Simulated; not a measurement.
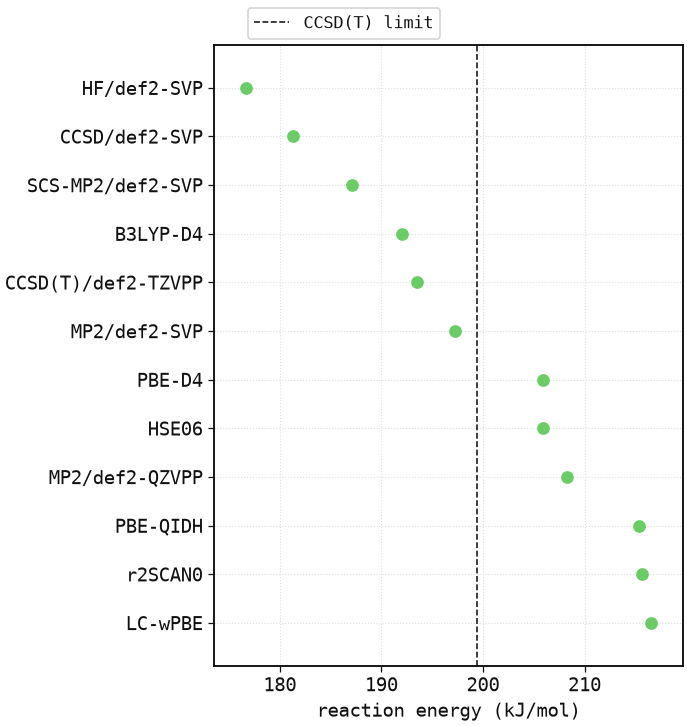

Electronic reaction energy of AlSi₂NH₇Cl ([SiH3][NH][AlH][SiH2]Cl) → AlSiNH₆ ([AlH2][NH][SiH3]) + SiHCl ([SiH]Cl) [singlet] (SMILES in brackets) at several levels (functionals in def2-TZVPP unless a basis is named), isolated molecules at PBE0-D4 triple-zeta geometries, minima by their frequencies, no zero-point or thermal terms. The line is frozen-core CCSD(T) at the basis limit (MP2 extrapolated from triple and quadruple zeta, plus CCSD(T) less MP2 in a smaller set). PBE-QIDH holds a correlation term that converges slowly with the basis, so part of the distance to the limit is basis error. No dispersion term is added to HSE06, PBE-QIDH, r2SCAN0 and LC-wPBE. The distance of HF/def2-SVP, CCSD/def2-SVP, SCS-MP2/def2-SVP, CCSD(T)/def2-TZVPP, MP2/def2-SVP and MP2/def2-QZVPP to the limit includes basis error. The limit lies 5.9 kJ/mol from CCSD(T)/def2-TZVPP, so the line itself is uncertain by a part of that.

Question: What do zero-point energy and temperature add?

Answer: Zero-point change −13.2 kJ/mol; at 298.15 K and 1 bar the CCSD(T) limit plus thermal terms gives an enthalpy of reaction of 187.8 and a free energy of 141.9 kJ/mol (harmonic PBE0-D4 modes, ideal gas).

Question: Give the values.

Answer:
```csv
level,kJ/mol,less CCSD(T) limit
HF/def2-SVP,176.7,−22.7
CCSD/def2-SVP,181.3,−18.2
SCS-MP2/def2-SVP,187.1,−12.3
B3LYP-D4,192.0,−7.4
CCSD(T)/def2-TZVPP,193.5,−5.9
MP2/def2-SVP,197.3,−2.2
PBE-D4,205.9,6.5
HSE06,205.9,6.5
MP2/def2-QZVPP,208.3,8.8
PBE-QIDH,215.3,15.9
r2SCAN0,215.6,16.2
LC-wPBE,216.5,17.1
CCSD(T) limit,199.4,0.0
```

Note: one conformer of each flexible molecule.
